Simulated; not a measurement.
**CaSi: single-point calculation**

The run: single-point calculation of CaSi (4 atoms in the cell). Method and program: DFT PBE, scalar-relativistic, plane waves, PAW, no spin polarisation.

Figures and captions count atoms from 1; the log counts them from 0 in places.

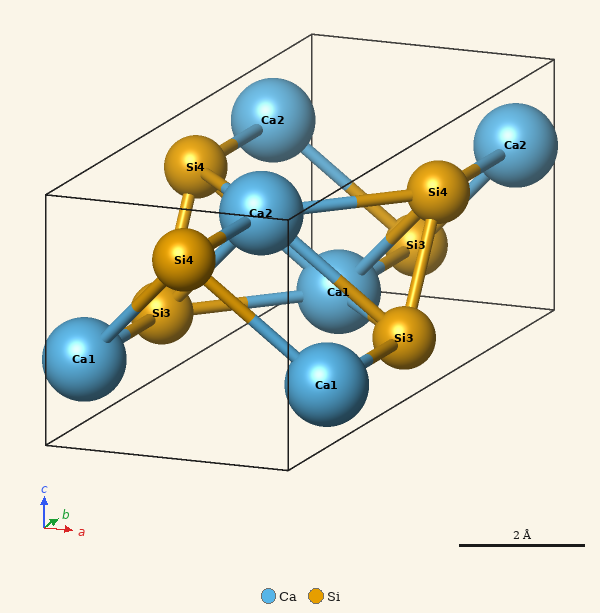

Fig. 1: The structure (ball-and-stick view of the cell 2 times as large as that of the calculation, set on its symmetry axes, seen slightly off an axis; atoms are numbered from 1 in the order of the input). An atom can appear more than once, as a periodic image. Near neighbours in the periodic cell (some may lie outside the picture): Ca has 7 Si at 3.09 to 3.23 Å; Si has 7 Ca at 3.09 to 3.23 Å and 2 Si at 2.51 Å.

### Key numbers

- outcome: converged
- space group (tolerance 0.01 Å): Cmcm (63)
- electrons treated: 28
- free energy: −4907.2990 eV
- Fermi energy: 7.433 eV
- gap on the k-point mesh: none (metallic)
- pressure: −1.36 GPa
- largest force (length of the vector): 0.291 eV/Å
- hardware: 4 threads of Arm Neoverse V2, 24 GiB of memory available, shared host
- wall time: 1.4 s (CPU time 4.7 s)
- peak memory: 0.41 GiB

### Input
```yaml
crystal:
  lattice:
    - [2.1029812604, -5.5572031827, 0.0]
    - [2.1029812604, 5.5572031827, 0.0]
    - [0.0, 0.0, 4.144388427]
  atoms:
    - { symbol: Ca, position: [0.85475, 0.14525, 0.25] }
    - { symbol: Ca, position: [0.14525, 0.85475, 0.75] }
    - { symbol: Si, position: [0.564, 0.436, 0.25] }
    - { symbol: Si, position: [0.436, 0.564, 0.75] }
basis:
  ecutwfc: 420
  ecutrho_ratio: 4
kpoints:
  mp_grid: { grid: [6, 6, 6] }
hamiltonian:
  xc: pbe
scf:
  occupations: { method: gaussian, width: 0.05 }
output:
  forces: true
  stress: true
  eigenvalues: true
```

Launched with:
```bash
dft run input.yaml --threads 4 --pin off --max-ram 8192MiB --backend cpu --events-out ev --progress --plain --runs-dir out
```

### What the program printed
```
Engine: dft, aarch64-unknown-linux-gnu
Pseudopotentials: kind: paw
Pseudopotential: Ca, paw, valence charge 10, recommended cutoff 420 eV (normal), Ca.paw
Pseudopotential: Si, paw, valence charge 4, recommended cutoff 420 eV (normal), Si.paw
Functional definition: PBE
  parameter kappa = 0.804
  parameter beta = 0.06672455060314922
  exchange = pbe_x(kappa = kappa, mu = beta*pi^2/3)
  correlation = pbe_c(beta = beta)
Crystal: 4 atoms, lattice volume = 96.868 Å³
Basis set: ecut = 420 eV, 1845 PW (Γ), exchange–correlation on 80×80×60 points (8 copies of the dense FFT grid, shifted against one another)
Bands: 18, of which v1, the nominal top of the filled ones, is band 14 counted from 1 (13 counted from 0)
Symmetry: 8 space group operations
Space group: Cmcm (ITA 63), of the structure as read, at distance tolerance 4.6e-5 Å
k-points: 52 of 216
Non-local potential: Ca, projectors of the file, l = 0: 3, l = 1: 2, l = 2: 2
Non-local potential: Si, projectors of the file, l = 0: 2, l = 1: 2, l = 2: 2
PAW form: soft (Blöchl's): semilocal exchange-correlation on the pseudo side does not see the compensation charge
PAW one-centre angular grid: Ca, 110 points (default); XC on 64 Gauss nodes
PAW one-centre angular grid: Si, 110 points (default); XC on 64 Gauss nodes
Initial density: superposition of atomic densities (neutral atoms: chi_scale 0, normalization atom), corrected by the library's trained network
Initial wavefunctions: pseudopotential atomic-orbital guess
Functional: x = pbe(κ = 0.804, μ = 0.2195149727645171), c = pbe(β = 0.06672455060314922)
SCF iter   1: F=—  HF=-4907.301443 eV  |F-HF|=—  |Δ(HF+E_count)|=         —  Δρ=1.98e-3  dr2=1.46e-2  ethr=1.77e-3  ⟨swp⟩=8.4  Hψ=5939  notcnv=0
preconditioner: auto → Kerker (q_TF=auto, 2.218 Å⁻¹)  [metal: Δε(μ)=0.037 eV  Ē_g=5.521 eV  σ=0.050 eV  W_gap=0.38  n_scr=20 (ndim 8)  ℏωp=13.1 eV  f_vac=0.000  D(μ)=2.25/eV (n_scr^D=12)]
SCF iter   2: F=—  HF=-4907.299994 eV  |F-HF|=—  |Δ(HF+E_count)|=   1.45e-3  Δρ=1.18e-3  dr2=5.01e-3  ethr=5.20e-5  ⟨swp⟩=1.6  Hψ=1409  notcnv=0
SCF iter   3: F=—  HF=-4907.299051 eV  |F-HF|=—  |Δ(HF+E_count)|=   9.43e-4  Δρ=2.15e-4  dr2=8.87e-5  ethr=1.79e-5  ⟨swp⟩=2.0  Hψ=1196  notcnv=0  defer=1
SCF iter   4: F=—  HF=-4907.299031 eV  |F-HF|=—  |Δ(HF+E_count)|=   2.06e-5  Δρ=5.92e-5  dr2=7.53e-6  ethr=3.17e-7  ⟨swp⟩=2.2  Hψ=1311  notcnv=0  defer=1
SCF iter   5: F=—  HF=-4907.299030 eV  |F-HF|=—  |Δ(HF+E_count)|=   8.69e-7  Δρ=1.81e-5  dr2=6.09e-7  ethr=2.69e-8  ⟨swp⟩=2.9  Hψ=1562  notcnv=0  defer=1
SCF iter   6: F=-4907.299030 eV  HF=-4907.299030 eV  |F-HF|=6.81e-9  |Δ(HF+E_count)|=   5.83e-8  Δρ=5.27e-6  dr2=3.72e-8  ethr=3.57e-10  ⟨swp⟩=6.6  Hψ=4431  notcnv=0
SCF 1 converged in 6 iterations: F = -4907.299030 eV  dr2 = 3.72e-8
  greatest PAW one-centre occupation: 0.995 electrons in one spin orbital (limit 2), on the Ca atom at site 1 (counted from 0), in its partial waves of l = 0
```

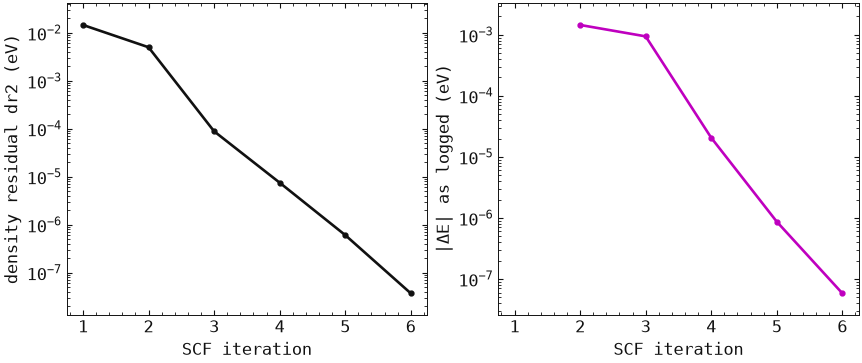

Fig. 2: Convergence of the self-consistent field: density residual dr2 and size of the energy change against the SCF iteration. The residual falls at every step.

```
SCF converged after 6 iterations
Free energy (F): -4907.299030 eV
Harris-Foulkes:  -4907.299030 eV  (|F-HF|=6.81e-9)
Internal energy: -4907.296016 eV  (E = F + TS)
E sigma→0 (E₀):  -4907.297523 eV
Entropy (-TS):   -0.003013 eV (-0.753 meV/atom)
Fermi energy:    7.432826 eV
--- Per-component energies (eV) ---
  E_band       = -268.165330
  E_kinetic    = 635.559068
  E_local      = -1573.504450  (includes V_loc(G=0)·N_el)
  E_nonlocal   = 178.377841
  E_hartree    = 530.394231
  E_xc         = -384.776323
  E_vxc        = -435.815687  (∫ρ·V_xc dr)
  E_paw        = -2741.773339  (= ΣΔE_a)
  E_vpaw       = -133.569263  (= ΣTr[D̂ρ^β])
  E_aug_tail   = 0.000001  (compensation charges beyond the density's cutoff)
  E_ewald      = -1551.573045
  E_smearing   = -0.003013  (= −TS)
  E_closure    = -0.000000  (closes the sum)
  Σ components = -4907.299030   (vs F -4907.299030, Δ=0.00e0)
--- Forces (eV/Å), atoms counted from 1 ---
  atom   1  Ca     0.00000000    -0.29075230     0.00000000
  atom   2  Ca     0.00000000     0.29075230     0.00000000
  atom   3  Si     0.00000000    -0.05322555     0.00000000
  atom   4  Si     0.00000000     0.05322555     0.00000000
  max |Σ_I F_I| component: 4.86e-17 eV/Å
--- Stress (GPa, compression-positive) ---
        3.136664       0.000000       0.000000
        0.000000      -2.166398       0.000000
        0.000000       0.000000      -5.063801
  P = ⅓ Tr σ = -1.3645 GPa (-13.645 kbar)
--- Band table (eV; the first three rows and the last of 52) ---
  k-point 0: bands = ["-33.6273", "-33.6042", "-14.7411", "-14.6940", "-14.6504", "-14.6492", "-14.5961", "-14.5717", "-2.5386", "2.0854", "4.8694", "5.0887", "5.8604", "6.7240", "8.6238", "9.1356", "10.0095", "10.2466"]
  k-point 1: bands = ["-33.6251", "-33.6052", "-14.7307", "-14.6897", "-14.6590", "-14.6520", "-14.6025", "-14.5896", "-2.3055", "1.8732", "4.1470", "5.0528", "5.9534", "7.9807", "8.1507", "8.4095", "9.4849", "9.7149"]
  k-point 2: bands = ["-33.6198", "-33.6082", "-14.7043", "-14.6790", "-14.6751", "-14.6572", "-14.6273", "-14.6221", "-1.6228", "0.8012", "4.0815", "5.4105", "6.2349", "6.9460", "7.4517", "7.9364", "10.0841", "10.1332"]
  k-point 51: bands = ["-33.6134", "-33.6134", "-14.7384", "-14.7384", "-14.6669", "-14.6669", "-14.5888", "-14.5888", "-0.3845", "-0.3845", "3.9512", "3.9512", "6.9705", "6.9705", "8.6527", "8.6527", "9.8703", "9.8703"]
```

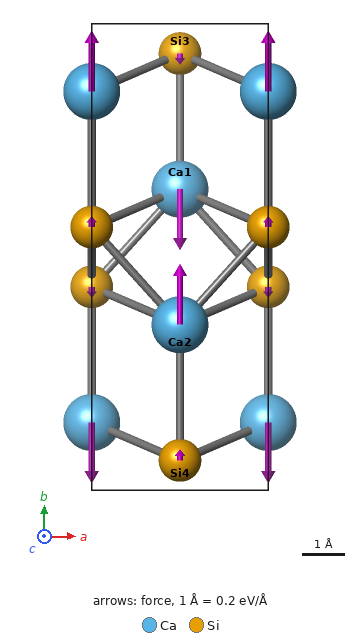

Fig. 3: Forces on the atoms as pink arrows (ball-and-stick view of the cell 2 times as large as that of the calculation, set on its symmetry axes, along the c axis; atoms are numbered from 1 in the order of the input). The largest act on Ca1, Ca2 (0.29 eV/Å). The geometry is not a stationary point of this energy.

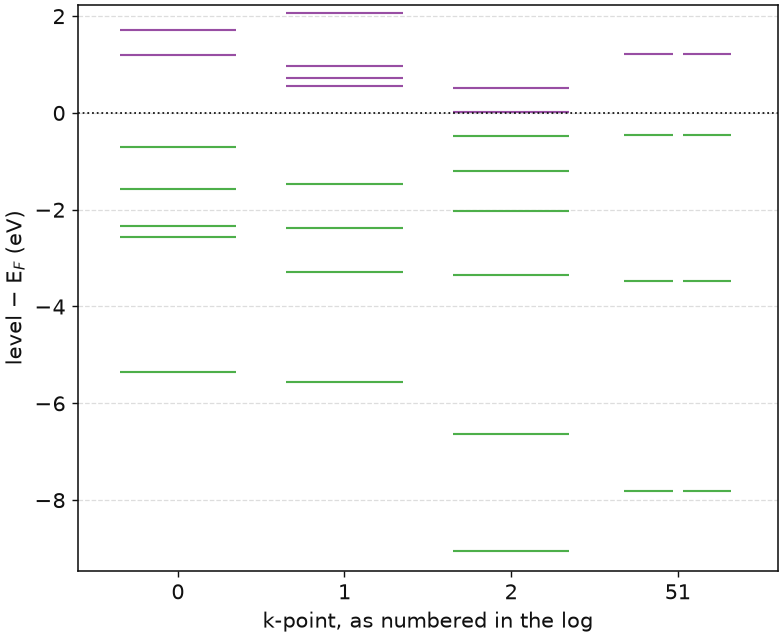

Fig. 4: Kohn–Sham levels near the Fermi level (dotted) at the few k-points that the log prints; levels within 0.02 eV of each other stand side by side. The system is metallic on the full mesh.
